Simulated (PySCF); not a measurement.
## Run report: C₃H₅BCl, EPR calculation

C₃H₅BCl, multiplicity 2, computed with UKS B3LYP, pcH-1 on B C Cl H, non-relativistic, mean-field spin-orbit, GIAO (PySCF 2.14.0).

It belongs to a series of runs on one base structure; here: H removed from sp3 C.

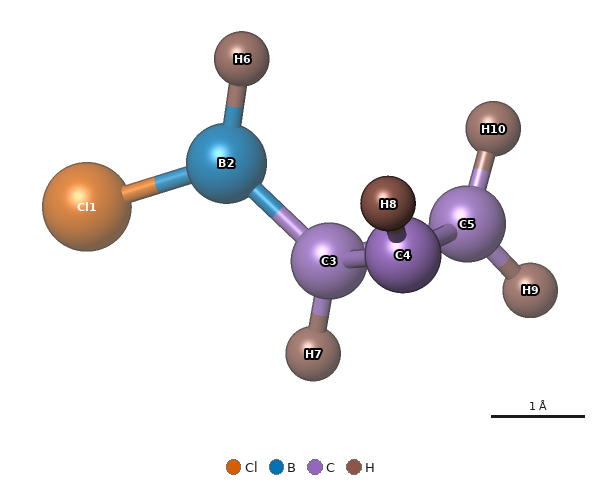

**Figure 1.** The input geometry (ball-and-stick view, seen at a tilt; atoms are numbered from 1 in the order of the input).

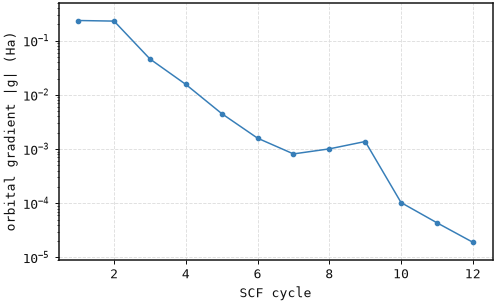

**Figure 2.** Convergence of the self-consistent field: orbital gradient |g| against the SCF cycle. All cycles printed in the log are drawn one after another.

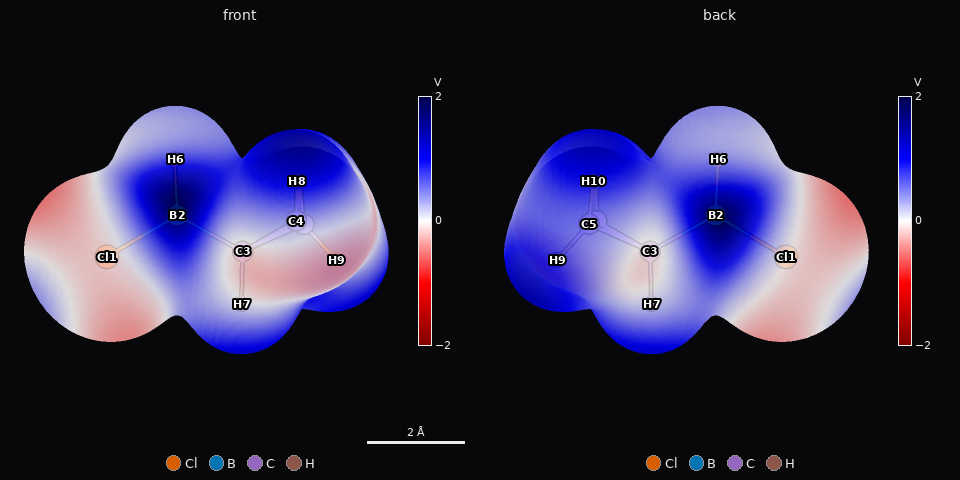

**Figure 3.** The molecular electrostatic potential painted on the density surface at 0.004 e/bohr³, seen at a tilt and from behind; the colour scale runs from red (negative) to blue (positive). A positive charge is drawn to the negative regions and a negative charge to the positive ones.

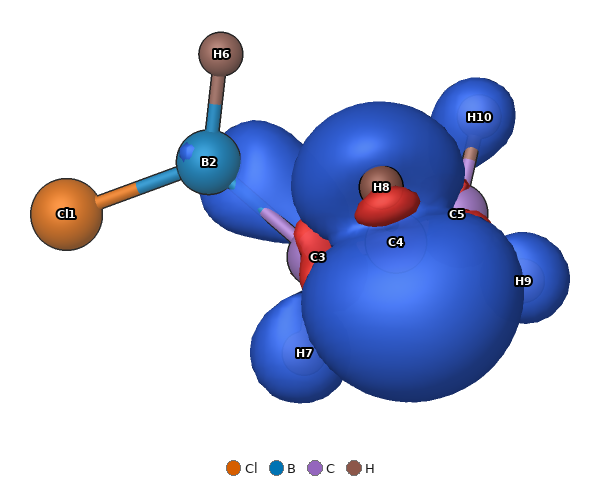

**Figure 4.** Isosurfaces of the spin density (α minus β) at +0.015 (blue) and −0.015 e/Å³ (red), seen at a tilt. The unpaired spin (1 electron) lies mostly on C4 (about 0.7), in electrons by Hirshfeld's partition.

These pictures come from the run below.

The input:
```
{"job": {"kind": "epr", "basis": "pcH-1"}, "charge": 0, "multiplicity": 2}
Cl     2.929177     0.107954    -0.601130
B      1.405928    -0.426203    -0.067974
C      0.164403     0.485288    -0.229960
C     -0.794269     0.571047     0.890769
C     -1.261683    -0.108667    -0.294889
H      1.328151    -1.482180     0.437806
H      0.281654     1.395125    -0.812670
H     -0.708018     0.251018     1.906786
H     -1.944209     0.397537    -0.963025
H     -1.392250    -1.186264    -0.288241
```

The first line tells a small driver script what to run in PySCF; the rest is the geometry in Å.

Launch command:
```bash
OMP_NUM_THREADS=1 python <driver script> task.json out
```

Output:
```
UKS, coarse grid
  cycle   1  E = -602.29924392  |g| = 2.36e-01
  cycle   2  E = -602.30016788  |g| = 2.30e-01
  cycle   3  E = -602.32603454  |g| = 4.60e-02
  cycle   4  E = -602.32702164  |g| = 1.56e-02
  cycle   5  E = -602.32714174  |g| = 4.52e-03
  cycle   6  E = -602.32715349  |g| = 1.59e-03
  cycle   7  E = -602.32715659  |g| = 8.15e-04
UKS, final grid
  cycle   1  E = -602.32712519  |g| = 1.01e-03
  cycle   2  E = -602.32712474  |g| = 1.38e-03
  cycle   3  E = -602.32712578  |g| = 1.03e-04
  cycle   4  E = -602.32712578  |g| = 4.37e-05
  cycle   5  E = -602.32712578  |g| = 1.91e-05
E = -602.32712578 Eh   <S^2> = 0.7533 (exact 0.7500)
g shifts (ppm)      1          2          3
  rmc          -141       -141       -141
  gc              8          9         12
  oz_so          72        715       1075
  total         -62        582        945
hyperfine (MHz)  atom isotope    a_iso     a_fc   dipolar eigenvalues
    0  35Cl       0.10       0.08     -1.49     -1.42      2.91
    1   11B      29.57      29.56     -3.77     -2.09      5.86
    2   13C     -20.54     -20.54     -4.75     -0.60      5.35
    3   13C     305.03     305.12    -74.65    -69.97    144.63
    4   13C     -16.03     -16.04     -4.18     -1.21      5.39
    5    1H      -2.86      -2.86     -2.69     -1.67      4.36
    6    1H      95.15      95.15     -6.12     -4.08     10.20
    7    1H      -2.59      -2.60    -32.89     -3.80     36.69
    8    1H      72.75      72.75     -5.79     -4.27     10.06
    9    1H      55.50      55.50     -4.68     -2.18      6.86
```

Key numbers:

- outcome: converged
- total energy: −602.327126 hartree
- ⟨S²⟩: 0.753
- isotropic g: 2.0028
- hardware: 1 CPU thread, shared host
- wall time: 24 s
- peak memory: 0.71 GiB

Hardware: one thread of Arm Neoverse V1. The machine was shared with other jobs.
